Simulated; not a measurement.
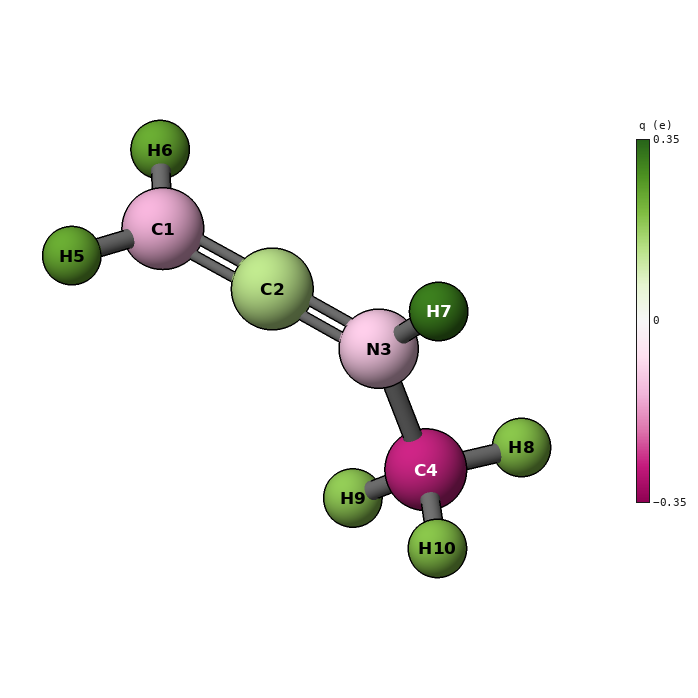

Atoms are coloured by their Mulliken charges. The species has charge +1 and is a spin singlet. The computed structure is the end point of a PBE0-D4/def2-TZVP optimisation. No frequency run is at hand to confirm it as a minimum. Properties computed with RKS PBE0-D4/def2-TZVP.

Give the Mulliken charges atom by atom.

```tsv
atom	value (e)
C1	−0.15
C2	0.14
N3	−0.11
C4	−0.27
H5	0.24
H6	0.24
H7	0.31
H8	0.20
H9	0.19
H10	0.20
```

Mulliken values depend strongly on the basis set and can even reverse the polarity of a bond.

Cost: the PBE0-D4/def2-TZVP relaxation behind this (10 atoms in its input) took 25 s of wall time on 2 threads of Arm Neoverse V1. The host was shared, and the program was a development build.
